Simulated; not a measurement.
**TlI (CsCl type): the equilibrium volume**

At what volume is TlI (CsCl type) free of pressure?

Program: an electronic-structure code. Level of theory: DFT PBEsol, scalar-relativistic, plane waves, PAW. These are calculated values, not measurements.

**1. The starting structure**

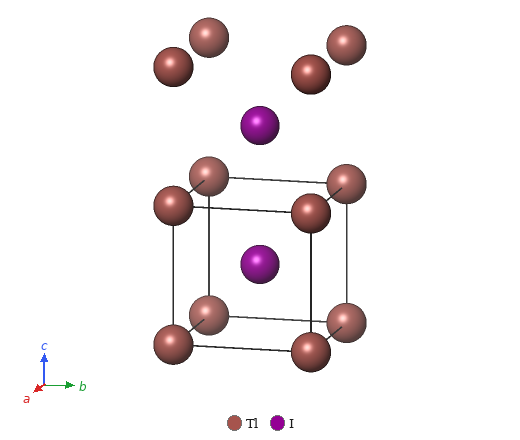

Start, viewed slightly off an axis; thallium brown, iodine purple. 1×1×2 cells are drawn. Atoms on the faces are drawn again on the opposite ones.

Structure file:

```
CELL_PARAMETERS angstrom
4.21195 0.00000 0.00000
0.00000 4.21195 0.00000
0.00000 0.00000 4.21195
ATOMIC_POSITIONS crystal
Tl 0.00000 0.00000 0.00000
I 0.50000 0.50000 0.50000
```

**2. At the starting volume**

The input, input.yaml:

```yaml
crystal:
  lattice:
    - [4.2119466188, 0.0, 0.0]
    - [0.0, 4.2119466188, 0.0]
    - [0.0, 0.0, 4.2119466188]
  atoms:
    - { symbol: Tl, position: [0.0, 0.0, 0.0] }
    - { symbol: I, position: [0.5, 0.5, 0.5] }
basis:
  ecutwfc: 420
  ecutrho_ratio: 4
kpoints:
  mp_grid: { grid: [8, 8, 8] }
hamiltonian:
  xc: pbesol
scf:
  occupations: { method: gaussian, width: 0.05 }
output:
  forces: true
  stress: true
  eigenvalues: true
```

Started as:

```
$ dft run input.yaml --threads 8 --pin off --max-ram 15360MiB --backend cpu --events-out ev --progress --plain --runs-dir out
```

Output:

```text
Warning: RAYON_NUM_THREADS=8 ignored (pool sized by the plan → 8); use --threads N
Engine: dft, aarch64-unknown-linux-gnu
Pseudopotentials: kind: paw
Pseudopotential: Tl, paw, valence charge 13, recommended cutoff 420 eV (normal), Tl.paw
Pseudopotential: I, paw, valence charge 17, recommended cutoff 420 eV (normal), I.paw
Functional definition: PBEsol
  exchange = pbesol_x
  correlation = pbesol_c
Crystal: 2 atoms, lattice volume = 74.722 Å³
Basis set: ecut = 420 eV, 1419 PW (Γ), exchange–correlation on 60×60×60 points (8 copies of the dense FFT grid, shifted against one another)
Bands: 19, of which v1, the nominal top of the filled ones, is band 15 counted from 1 (14 counted from 0)
Symmetry: 48 space group operations
Space group: Pm-3m (ITA 221), of the structure as read, at distance tolerance 4.2e-5 Å
k-points: 35 of 512
Non-local potential: Tl, projectors of the file, l = 0: 2, l = 1: 2, l = 2: 2, l = 3: 1
Non-local potential: I, projectors of the file, l = 0: 2, l = 1: 2, l = 2: 2, l = 3: 2
PAW form: soft (Blöchl's): semilocal exchange-correlation on the pseudo side does not see the compensation charge
PAW frozen core: Tl, regenerated for the run's functional, and the local potential with it (the file was generated under x = pbe(κ = 0.804, μ = 0.2195149727645171), c = pbe(β = 0.06672455060314922))
PAW frozen core: I, regenerated for the run's functional, and the local potential with it (the file was generated under x = pbe(κ = 0.804, μ = 0.2195149727645171), c = pbe(β = 0.06672455060314922))
PAW one-centre angular grid: Tl, 590 points (default); XC on 64 Gauss nodes
PAW one-centre angular grid: I, 590 points (default); XC on 64 Gauss nodes
Initial density: superposition of atomic densities (neutral atoms: chi_scale 0, normalization atom), corrected by the library's trained network
Initial wavefunctions: pseudopotential atomic-orbital guess
Functional: x = pbesol(κ = 0.804, μ = 0.12345679012345678), c = pbesol(β = 0.046)
SCF iter   1: F=—  HF=-18729.092598 eV  |F-HF|=—  |Δ(HF+E_count)|=         —  Δρ=2.27e-3  dr2=7.08e-3  ethr=1.77e-3  ⟨swp⟩=6.7  Hψ=3497  notcnv=0
preconditioner: auto → Resta (q_TF=auto, 2.343 Å⁻¹)  ε∞=3.5  [insulator: Δε(μ)=1.541 eV  Ē_g=12.109 eV  σ=0.050 eV  W_gap=1.00  n_scr=18 (ndim 8)  ℏωp=19.2 eV  f_vac=0.000  D(μ)=0.00/eV (n_scr^D=0)  ε∞_Penn≈3.5]
SCF iter   2: F=—  HF=-18729.088997 eV  |F-HF|=—  |Δ(HF+E_count)|=   3.60e-3  Δρ=1.23e-3  dr2=1.74e-3  ethr=2.36e-5  ⟨swp⟩=2.2  Hψ=1358  notcnv=0
SCF iter   3: F=—  HF=-18729.088763 eV  |F-HF|=—  |Δ(HF+E_count)|=   2.34e-4  Δρ=2.98e-4  dr2=6.40e-5  ethr=5.79e-6  ⟨swp⟩=2.8  Hψ=1171  notcnv=0
SCF iter   4: F=—  HF=-18729.088736 eV  |F-HF|=—  |Δ(HF+E_count)|=   2.67e-5  Δρ=9.86e-5  dr2=1.03e-5  ethr=2.13e-7  ⟨swp⟩=2.0  Hψ=1190  notcnv=0
SCF iter   5: F=—  HF=-18729.088739 eV  |F-HF|=—  |Δ(HF+E_count)|=   2.88e-6  Δρ=5.21e-5  dr2=2.27e-6  ethr=3.42e-8  ⟨swp⟩=1.9  Hψ=799  notcnv=0
SCF iter   6: F=—  HF=-18729.088739 eV  |F-HF|=—  |Δ(HF+E_count)|=   3.96e-7  Δρ=1.55e-5  dr2=1.94e-7  ethr=7.56e-9  ⟨swp⟩=2.0  Hψ=1015  notcnv=0
SCF iter   7: F=-18729.088739 eV  HF=-18729.088739 eV  |F-HF|=1.58e-8  |Δ(HF+E_count)|=   4.50e-9  Δρ=4.55e-6  dr2=1.38e-8  ethr=3.33e-10  ⟨swp⟩=6.6  Hψ=2930  notcnv=0
SCF 1 converged in 7 iterations: F = -18729.088739 eV  dr2 = 1.38e-8
SCF converged after 7 iterations
Free energy (F): -18729.088739 eV
Harris-Foulkes:  -18729.088739 eV  (|F-HF|=1.58e-8)
Internal energy: -18729.088739 eV  (E = F + TS)
E sigma→0 (E₀):  -18729.088739 eV
Fermi energy:    6.724141 eV
--- Per-component energies (eV) ---
  E_band       = -399.194463
  E_kinetic    = 519.983060
  E_local      = -2898.250809  (includes V_loc(G=0)·N_el)
  E_nonlocal   = 230.848611
  E_hartree    = 1352.621166
  E_xc         = -355.763092
  E_vxc        = -270.027264  (∫ρ·V_xc dr)
  E_paw        = -14751.767545  (= ΣΔE_a)
  E_vpaw       = -686.998258  (= ΣTr[D̂ρ^β])
  E_aug_tail   = 0.000037  (compensation charges beyond the density's cutoff)
  E_ewald      = -2827.210575
  E_core_change = 0.450407  (= ΣΔE_core)
  E_smearing   = -0.000000  (= −TS)
  E_closure    = 0.000000  (closes the sum)
  Σ components = -18729.088739   (vs F -18729.088739, Δ=0.00e0)
--- Forces (eV/Å), atoms counted from 1 ---
  atom   1  Tl    -0.00000000    -0.00000000    -0.00000000
  atom   2  I     -0.00000000    -0.00000000     0.00000000
  max |Σ_I F_I| component: 8.15e-30 eV/Å
--- Stress (GPa, compression-positive) ---
       -1.081190       0.000000       0.000000
       -0.000000      -1.081190       0.000000
        0.000000       0.000000      -1.081190
  P = ⅓ Tr σ = -1.0812 GPa (-10.812 kbar)
--- Band table (eV; the first three rows and the last of 35) ---
  k-point 0: bands = ["-37.7013", "-37.7013", "-37.7013", "-37.7010", "-37.7010", "-5.8116", "-4.2839", "-4.2839", "-4.1785", "-4.1785", "-4.1785", "1.4506", "4.9794", "4.9794", "4.9794", "11.6526", "11.6526", "12.3575", "12.3575"]
  k-point 1: bands = ["-37.7013", "-37.7013", "-37.7013", "-37.7010", "-37.7009", "-5.7655", "-4.2830", "-4.2714", "-4.1842", "-4.1842", "-4.1780", "1.2938", "5.0062", "5.0562", "5.0562", "11.0659", "11.7442", "12.0915", "12.0915"]
  k-point 2: bands = ["-37.7014", "-37.7014", "-37.7013", "-37.7010", "-37.7007", "-5.6481", "-4.2808", "-4.2418", "-4.1979", "-4.1979", "-4.1769", "0.9107", "5.1842", "5.2562", "5.2562", "9.6529", "11.4690", "11.4690", "12.0075"]
  k-point 34: bands = ["-37.7016", "-37.7016", "-37.7016", "-37.7001", "-37.7001", "-5.0340", "-4.2636", "-4.2636", "-4.2636", "-4.1388", "-4.1388", "2.5128", "4.1937", "4.1937", "4.1937", "7.5234", "7.5234", "7.5234", "18.4686"]
```

It took 1.6 s on 8 threads of Arm Neoverse N1, shared host; peak memory 0.42 GiB.

Result: volume 37.361 Å³/atom, pressure -1.08 GPa, gap on the mesh 1.60 eV.

**3. Volume 37.092 Å³/atom**

input.yaml: that of step 2 with these lines changed.

```diff
@@ -2,5 +2,5 @@
   lattice:
-    - [4.2119466188, 0.0, 0.0]
-    - [0.0, 4.2119466188, 0.0]
-    - [0.0, 0.0, 4.2119466188]
+    - [4.201802394, 0.0, 0.0]
+    - [0.0, 4.201802394, 0.0]
+    - [0.0, 0.0, 4.201802394]
   atoms:
```

Started as:

```
$ dft run input.yaml --threads 8 --pin off --max-ram 15360MiB --backend cpu --events-out ev --progress --plain --runs-dir out
```

Output:

```text
Warning: RAYON_NUM_THREADS=8 ignored (pool sized by the plan → 8); use --threads N
Engine: dft, aarch64-unknown-linux-gnu
Pseudopotentials: kind: paw
Pseudopotential: Tl, paw, valence charge 13, recommended cutoff 420 eV (normal), Tl.paw
Pseudopotential: I, paw, valence charge 17, recommended cutoff 420 eV (normal), I.paw
Functional definition: PBEsol
  exchange = pbesol_x
  correlation = pbesol_c
Crystal: 2 atoms, lattice volume = 74.183 Å³
Basis set: ecut = 420 eV, 1419 PW (Γ), exchange–correlation on 60×60×60 points (8 copies of the dense FFT grid, shifted against one another)
Bands: 19, of which v1, the nominal top of the filled ones, is band 15 counted from 1 (14 counted from 0)
Symmetry: 48 space group operations
Space group: Pm-3m (ITA 221), of the structure as read, at distance tolerance 4.2e-5 Å
k-points: 35 of 512
Non-local potential: Tl, projectors of the file, l = 0: 2, l = 1: 2, l = 2: 2, l = 3: 1
Non-local potential: I, projectors of the file, l = 0: 2, l = 1: 2, l = 2: 2, l = 3: 2
PAW form: soft (Blöchl's): semilocal exchange-correlation on the pseudo side does not see the compensation charge
PAW frozen core: Tl, regenerated for the run's functional, and the local potential with it (the file was generated under x = pbe(κ = 0.804, μ = 0.2195149727645171), c = pbe(β = 0.06672455060314922))
PAW frozen core: I, regenerated for the run's functional, and the local potential with it (the file was generated under x = pbe(κ = 0.804, μ = 0.2195149727645171), c = pbe(β = 0.06672455060314922))
PAW one-centre angular grid: Tl, 590 points (default); XC on 64 Gauss nodes
PAW one-centre angular grid: I, 590 points (default); XC on 64 Gauss nodes
Initial density: superposition of atomic densities (neutral atoms: chi_scale 0, normalization atom), corrected by the library's trained network
Initial wavefunctions: pseudopotential atomic-orbital guess
Functional: x = pbesol(κ = 0.804, μ = 0.12345679012345678), c = pbesol(β = 0.046)
SCF iter   1: F=—  HF=-18729.096093 eV  |F-HF|=—  |Δ(HF+E_count)|=         —  Δρ=2.30e-3  dr2=7.23e-3  ethr=1.77e-3  ⟨swp⟩=6.7  Hψ=3479  notcnv=0
preconditioner: auto → Resta (q_TF=auto, 2.346 Å⁻¹)  ε∞=3.5  [insulator: Δε(μ)=1.516 eV  Ē_g=12.124 eV  σ=0.050 eV  W_gap=1.00  n_scr=18 (ndim 8)  ℏωp=19.3 eV  f_vac=0.000  D(μ)=0.00/eV (n_scr^D=0)  ε∞_Penn≈3.5]
SCF iter   2: F=—  HF=-18729.092440 eV  |F-HF|=—  |Δ(HF+E_count)|=   3.65e-3  Δρ=1.23e-3  dr2=1.75e-3  ethr=2.41e-5  ⟨swp⟩=2.2  Hψ=1354  notcnv=0
SCF iter   3: F=—  HF=-18729.092193 eV  |F-HF|=—  |Δ(HF+E_count)|=   2.46e-4  Δρ=2.95e-4  dr2=6.20e-5  ethr=5.84e-6  ⟨swp⟩=2.9  Hψ=1158  notcnv=0
SCF iter   4: F=—  HF=-18729.092168 eV  |F-HF|=—  |Δ(HF+E_count)|=   2.58e-5  Δρ=9.98e-5  dr2=1.02e-5  ethr=2.07e-7  ⟨swp⟩=2.0  Hψ=1190  notcnv=0
SCF iter   5: F=—  HF=-18729.092171 eV  |F-HF|=—  |Δ(HF+E_count)|=   3.31e-6  Δρ=5.48e-5  dr2=2.44e-6  ethr=3.41e-8  ⟨swp⟩=1.8  Hψ=756  notcnv=0
SCF iter   6: F=—  HF=-18729.092171 eV  |F-HF|=—  |Δ(HF+E_count)|=   5.49e-7  Δρ=1.63e-5  dr2=1.98e-7  ethr=8.15e-9  ⟨swp⟩=2.0  Hψ=956  notcnv=0
SCF iter   7: F=-18729.092171 eV  HF=-18729.092171 eV  |F-HF|=1.31e-8  |Δ(HF+E_count)|=   9.50e-9  Δρ=4.27e-6  dr2=1.14e-8  ethr=3.33e-10  ⟨swp⟩=6.5  Hψ=2966  notcnv=0
SCF 1 converged in 7 iterations: F = -18729.092171 eV  dr2 = 1.14e-8
SCF converged after 7 iterations
Free energy (F): -18729.092171 eV
Harris-Foulkes:  -18729.092171 eV  (|F-HF|=1.31e-8)
Internal energy: -18729.092171 eV  (E = F + TS)
E sigma→0 (E₀):  -18729.092171 eV
Fermi energy:    6.807249 eV
--- Per-component energies (eV) ---
  E_band       = -396.798623
  E_kinetic    = 520.084624
  E_local      = -2887.061121  (includes V_loc(G=0)·N_el)
  E_nonlocal   = 230.845444
  E_hartree    = 1348.213936
  E_xc         = -355.826970
  E_vxc        = -270.113728  (∫ρ·V_xc dr)
  E_paw        = -14751.762327  (= ΣΔE_a)
  E_vpaw       = -686.988579  (= ΣTr[D̂ρ^β])
  E_aug_tail   = 0.000020  (compensation charges beyond the density's cutoff)
  E_ewald      = -2834.036184
  E_core_change = 0.450407  (= ΣΔE_core)
  E_smearing   = -0.000000  (= −TS)
  E_closure    = 0.000000  (closes the sum)
  Σ components = -18729.092171   (vs F -18729.092171, Δ=0.00e0)
--- Forces (eV/Å), atoms counted from 1 ---
  atom   1  Tl    -0.00000000     0.00000000    -0.00000000
  atom   2  I     -0.00000000    -0.00000000     0.00000000
  max |Σ_I F_I| component: 8.28e-30 eV/Å
--- Stress (GPa, compression-positive) ---
       -0.954983       0.000000       0.000000
        0.000000      -0.954983      -0.000000
        0.000000      -0.000000      -0.954983
  P = ⅓ Tr σ = -0.9550 GPa (-9.550 kbar)
--- Band table (eV; the first three rows and the last of 35) ---
  k-point 0: bands = ["-37.6266", "-37.6266", "-37.6266", "-37.6263", "-37.6263", "-5.7523", "-4.1945", "-4.1945", "-4.0868", "-4.0868", "-4.0868", "1.5419", "5.0540", "5.0540", "5.0540", "11.7319", "11.7319", "12.4813", "12.4813"]
  k-point 1: bands = ["-37.6266", "-37.6266", "-37.6266", "-37.6263", "-37.6262", "-5.7053", "-4.1936", "-4.1818", "-4.0927", "-4.0927", "-4.0863", "1.3798", "5.0836", "5.1318", "5.1318", "11.1733", "11.8235", "12.2103", "12.2103"]
  k-point 2: bands = ["-37.6267", "-37.6267", "-37.6266", "-37.6263", "-37.6260", "-5.5853", "-4.1914", "-4.1515", "-4.1068", "-4.1068", "-4.0852", "0.9853", "5.2690", "5.3348", "5.3348", "9.7585", "11.5772", "11.5772", "12.0864"]
  k-point 34: bands = ["-37.6269", "-37.6269", "-37.6269", "-37.6253", "-37.6253", "-4.9572", "-4.1746", "-4.1746", "-4.1746", "-4.0459", "-4.0459", "2.6116", "4.2620", "4.2620", "4.2620", "7.5941", "7.5941", "7.5941", "18.6157"]
```

Run time: 1 s. Hardware: 8 threads of Arm Neoverse N1, shared host; peak memory 0.41 GiB.

In short: volume 37.092 Å³/atom, pressure -0.95 GPa, mesh gap 1.58 eV.

**4. Next volume: 35.345 Å³/atom**

input.yaml: that of step 3 with these lines changed.

```diff
@@ -2,5 +2,5 @@
   lattice:
-    - [4.201802394, 0.0, 0.0]
-    - [0.0, 4.201802394, 0.0]
-    - [0.0, 0.0, 4.201802394]
+    - [4.1347993258, 0.0, 0.0]
+    - [0.0, 4.1347993258, 0.0]
+    - [0.0, 0.0, 4.1347993258]
   atoms:
```

Started as:

```
$ dft run input.yaml --threads 8 --pin off --max-ram 15360MiB --backend cpu --events-out ev --progress --plain --runs-dir out
```

Output:

```text
Warning: RAYON_NUM_THREADS=8 ignored (pool sized by the plan → 8); use --threads N
Engine: dft, aarch64-unknown-linux-gnu
Pseudopotentials: kind: paw
Pseudopotential: Tl, paw, valence charge 13, recommended cutoff 420 eV (normal), Tl.paw
Pseudopotential: I, paw, valence charge 17, recommended cutoff 420 eV (normal), I.paw
Functional definition: PBEsol
  exchange = pbesol_x
  correlation = pbesol_c
Crystal: 2 atoms, lattice volume = 70.691 Å³
Basis set: ecut = 420 eV, 1357 PW (Γ), exchange–correlation on 60×60×60 points (8 copies of the dense FFT grid, shifted against one another)
Bands: 19, of which v1, the nominal top of the filled ones, is band 15 counted from 1 (14 counted from 0)
Symmetry: 48 space group operations
Space group: Pm-3m (ITA 221), of the structure as read, at distance tolerance 4.1e-5 Å
k-points: 35 of 512
Non-local potential: Tl, projectors of the file, l = 0: 2, l = 1: 2, l = 2: 2, l = 3: 1
Non-local potential: I, projectors of the file, l = 0: 2, l = 1: 2, l = 2: 2, l = 3: 2
PAW form: soft (Blöchl's): semilocal exchange-correlation on the pseudo side does not see the compensation charge
PAW frozen core: Tl, regenerated for the run's functional, and the local potential with it (the file was generated under x = pbe(κ = 0.804, μ = 0.2195149727645171), c = pbe(β = 0.06672455060314922))
PAW frozen core: I, regenerated for the run's functional, and the local potential with it (the file was generated under x = pbe(κ = 0.804, μ = 0.2195149727645171), c = pbe(β = 0.06672455060314922))
PAW one-centre angular grid: Tl, 590 points (default); XC on 64 Gauss nodes
PAW one-centre angular grid: I, 590 points (default); XC on 64 Gauss nodes
Initial density: superposition of atomic densities (neutral atoms: chi_scale 0, normalization atom), corrected by the library's trained network
Initial wavefunctions: pseudopotential atomic-orbital guess
Functional: x = pbesol(κ = 0.804, μ = 0.12345679012345678), c = pbesol(β = 0.046)
SCF iter   1: F=—  HF=-18729.107038 eV  |F-HF|=—  |Δ(HF+E_count)|=         —  Δρ=2.49e-3  dr2=7.72e-3  ethr=1.77e-3  ⟨swp⟩=6.6  Hψ=3473  notcnv=0
preconditioner: auto → Resta (q_TF=auto, 2.365 Å⁻¹)  ε∞=3.6  [insulator: Δε(μ)=1.339 eV  Ē_g=12.234 eV  σ=0.050 eV  W_gap=1.00  n_scr=18 (ndim 8)  ℏωp=19.8 eV  f_vac=0.000  D(μ)=0.00/eV (n_scr^D=0)  ε∞_Penn≈3.6]
SCF iter   2: F=—  HF=-18729.103144 eV  |F-HF|=—  |Δ(HF+E_count)|=   3.89e-3  Δρ=1.31e-3  dr2=1.90e-3  ethr=2.57e-5  ⟨swp⟩=2.1  Hψ=1351  notcnv=0
SCF iter   3: F=—  HF=-18729.102837 eV  |F-HF|=—  |Δ(HF+E_count)|=   3.06e-4  Δρ=3.01e-4  dr2=5.99e-5  ethr=6.32e-6  ⟨swp⟩=2.0  Hψ=1015  notcnv=0
SCF iter   4: F=—  HF=-18729.102816 eV  |F-HF|=—  |Δ(HF+E_count)|=   2.14e-5  Δρ=1.11e-4  dr2=1.15e-5  ethr=2.00e-7  ⟨swp⟩=2.0  Hψ=1190  notcnv=0
SCF iter   5: F=—  HF=-18729.102817 eV  |F-HF|=—  |Δ(HF+E_count)|=   1.45e-6  Δρ=6.51e-5  dr2=3.29e-6  ethr=3.82e-8  ⟨swp⟩=1.6  Hψ=752  notcnv=0
SCF iter   6: F=—  HF=-18729.102817 eV  |F-HF|=—  |Δ(HF+E_count)|=   1.96e-8  Δρ=2.03e-5  dr2=2.83e-7  ethr=1.10e-8  ⟨swp⟩=2.0  Hψ=1015  notcnv=0
SCF iter   7: F=-18729.102817 eV  HF=-18729.102817 eV  |F-HF|=1.51e-8  |Δ(HF+E_count)|=   6.19e-8  Δρ=4.19e-6  dr2=1.20e-8  ethr=3.33e-10  ⟨swp⟩=6.7  Hψ=3020  notcnv=0
SCF 1 converged in 7 iterations: F = -18729.102817 eV  dr2 = 1.20e-8
SCF converged after 7 iterations
Free energy (F): -18729.102817 eV
Harris-Foulkes:  -18729.102817 eV  (|F-HF|=1.51e-8)
Internal energy: -18729.102817 eV  (E = F + TS)
E sigma→0 (E₀):  -18729.102817 eV
Fermi energy:    7.383682 eV
--- Per-component energies (eV) ---
  E_band       = -380.382933
  E_kinetic    = 520.811554
  E_local      = -2812.068960  (includes V_loc(G=0)·N_el)
  E_nonlocal   = 230.827270
  E_hartree    = 1318.839601
  E_xc         = -356.277378
  E_vxc        = -270.721915  (∫ρ·V_xc dr)
  E_paw        = -14751.724523  (= ΣΔE_a)
  E_vpaw       = -686.916778  (= ΣTr[D̂ρ^β])
  E_aug_tail   = 0.000023  (compensation charges beyond the density's cutoff)
  E_ewald      = -2879.960811
  E_core_change = 0.450407  (= ΣΔE_core)
  E_smearing   = -0.000000  (= −TS)
  E_closure    = -0.000000  (closes the sum)
  Σ components = -18729.102817   (vs F -18729.102817, Δ=0.00e0)
--- Forces (eV/Å), atoms counted from 1 ---
  atom   1  Tl    -0.00000000     0.00000000    -0.00000000
  atom   2  I      0.00000000     0.00000000     0.00000000
  max |Σ_I F_I| component: 5.66e-29 eV/Å
--- Stress (GPa, compression-positive) ---
        0.027919      -0.000000       0.000000
        0.000000       0.027919       0.000000
        0.000000       0.000000       0.027919
  P = ⅓ Tr σ = 0.0279 GPa (0.279 kbar)
--- Band table (eV; the first three rows and the last of 35) ---
  k-point 0: bands = ["-37.1112", "-37.1112", "-37.1112", "-37.1110", "-37.1110", "-5.3485", "-3.5877", "-3.5877", "-3.4628", "-3.4628", "-3.4628", "2.1703", "5.5664", "5.5664", "5.5664", "12.2769", "12.2769", "13.3306", "13.3306"]
  k-point 1: bands = ["-37.1112", "-37.1112", "-37.1112", "-37.1110", "-37.1109", "-5.2945", "-3.5865", "-3.5730", "-3.4699", "-3.4699", "-3.4622", "1.9700", "5.6178", "5.6520", "5.6520", "11.9018", "12.3678", "13.0241", "13.0241"]
  k-point 2: bands = ["-37.1113", "-37.1113", "-37.1112", "-37.1110", "-37.1106", "-5.1561", "-3.5838", "-3.5381", "-3.4871", "-3.4871", "-3.4609", "1.4935", "5.8559", "5.8761", "5.8761", "10.4859", "12.3164", "12.3164", "12.6276"]
  k-point 34: bands = ["-37.1115", "-37.1115", "-37.1115", "-37.1097", "-37.1097", "-4.4281", "-3.5705", "-3.5705", "-3.5705", "-3.4129", "-3.4129", "3.2862", "4.7336", "4.7336", "4.7336", "8.0774", "8.0774", "8.0774", "19.6235"]
```

Wall time 1 s (8 threads of Arm Neoverse N1, shared host); peak memory 0.41 GiB.

Result: volume 35.345 Å³/atom, pressure 0.03 GPa, mesh gap 1.39 eV.

**5. Pressure against volume so far**

```csv
step,level,mesh,relaxed,volume (Å³/atom),pressure (GPa)
2,PBEsol,8×8×8,nothing,37.361,-1.08
3,PBEsol,8×8×8,nothing,37.092,-0.95
4,PBEsol,8×8×8,nothing,35.345,0.03
```

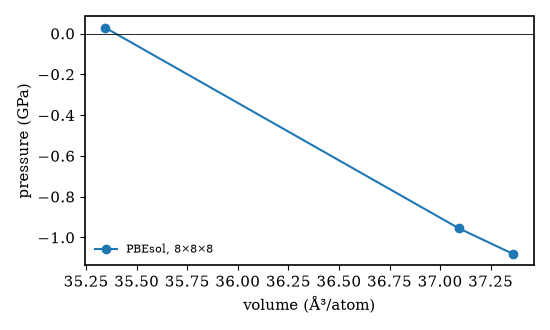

Pressure against volume, run by run.

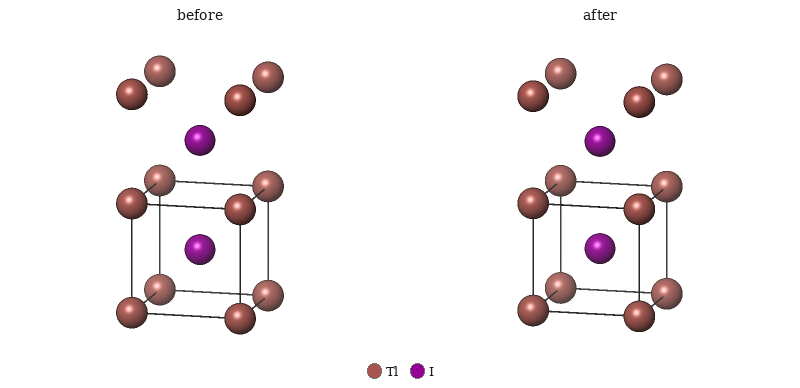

Before and after, drawn at the same scale.

How the cell compares, before and after:

| cell as typed | before | after | change |
| --- | --- | --- | --- |
| a (Å) | 4.212 | 4.135 | -1.8 % |
| b (Å) | 4.212 | 4.135 | -1.8 % |
| c (Å) | 4.212 | 4.135 | -1.8 % |
| volume (Å³/atom) | 37.361 | 35.345 | -5.4 % |
| shortest distance (Å) | 3.648 | 3.581 | -1.8 % |
| space group | Pm-3m | Pm-3m | same |

**6. What came out**

```
         quantity                                                                      value
           volume                                                             35.345 Å³/atom
         pressure                                                                   0.03 GPa
conventional cell  a = 4.135 Å, b = 4.135 Å, c = 4.135 Å, α = 90.00°, β = 90.00°, γ = 90.00°
  gap on the mesh                                                                    1.39 eV
```

What this shows: Over the 3 runs shown the cell moved from 37.36 to 35.35 Å³/atom, a change of -5.4 %, where the pressure is zero within 0.03 GPa. Spin–orbit coupling is left out, though the cell holds Tl; in elements this heavy it can shift levels and gaps by tenths of an eV. No dispersion term is included, so distances between weakly bound layers or units are the least certain numbers.

The gaps are Kohn-Sham values of a semilocal functional, not quasiparticle or optical gaps. Such gaps usually fall short of the measured ones; spin-orbit coupling, left out here, narrows gaps with I, Tl, so the two errors partly cancel.
